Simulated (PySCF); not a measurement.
**C$_{3}$H$_{14}$BNSi$_{2}$: density, localisation and related maps**

Input file:

```
{"job": {"kind": "nmr", "xc": "PBE0", "basis": "pcSseg-1"}, "charge": 0, "multiplicity": 1}
B      2.479477     1.157426    -1.016612
Si     1.929501     0.366283     0.658806
Si    -0.218419    -0.553202     0.312222
C     -0.362476    -1.237509    -1.467015
C     -0.657870    -1.929552     1.553689
N     -1.509823     0.595608     0.478188
C     -1.541132     1.828924    -0.272227
H      2.173552     2.251528    -1.307792
H      3.030047     0.534838    -1.843356
H      1.806859     1.299450     1.801946
H      2.791511    -0.691087     1.224794
H     -0.134008    -0.471925    -2.203780
H      0.333811    -2.055522    -1.626461
H     -1.361035    -1.609224    -1.677963
H     -0.538636    -1.592781     2.578238
H     -0.004077    -2.783611     1.414965
H     -1.680637    -2.271762     1.431004
H     -1.886128     0.728466     1.405740
H     -0.885379     2.598958     0.151417
H     -2.558715     2.222178    -0.305763
H     -1.215346     1.629457    -1.290510
```

Launched as:

```sh
OMP_NUM_THREADS=1 python probes_run.py task.json out
```

Geometry: GFN2-xTB.

Theory: PySCF 2.14.0, PBE0/pcSseg-1, SCF density, gas phase, non-relativistic.

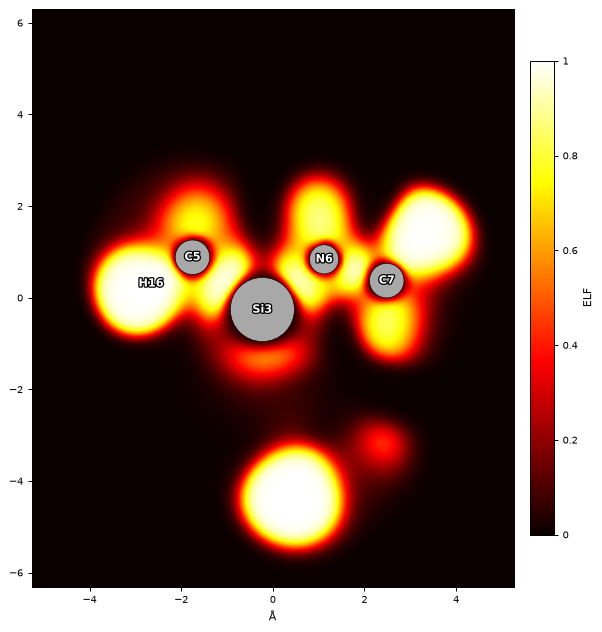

Figure 1. Electron localisation function on the plane of atoms Si3, N6 and C7. Grey discs cover the atomic cores.

Describe what can be read from this map.

The plane passes through Si, C, N and H nuclei.
C–N (1.44 Å): the ELF peaks at about 0.90 between the atoms; localised, covalent bonding.
Si–N (1.74 Å): the ELF peaks at about 0.90 between the atoms, as expected for a shared but strongly polarised pair.
C–Si (1.90 Å): the ELF peaks at about 0.95 between the atoms (a covalent bond).
C–H (1.08 Å): the ELF climbs to about 1 towards the hydrogen, as it does in any bond to H (a covalent bond by its length).

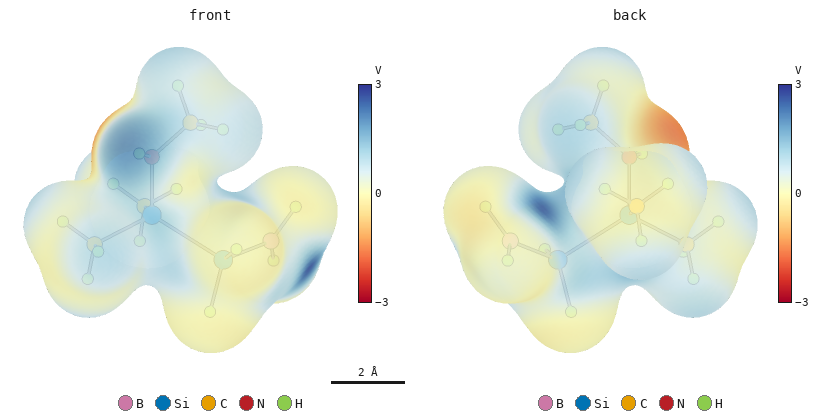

Figure 2. The electrostatic potential painted on the density surface at 0.004 e/bohr³, seen from the front and from behind; red is negative and blue positive.

Describe the electrostatic potential map.

The most negative region (about −1.5 V, or −35 kcal/mol for a unit charge) lies over N6, the most positive (about +2.4 V, or +55 kcal/mol for a unit charge) over B1. N6 is a likely acceptor of a hydrogen bond.

How polar is the molecule by this calculation?

Its dipole moment is 1.10 D.

Run time: the PBE0/pcSseg-1 NMR shielding run behind this (21 atoms in its input) took 88 s of wall time on one thread of Arm Neoverse N1, with a peak memory of 0.92 GiB. The host was shared, so the time is rough.
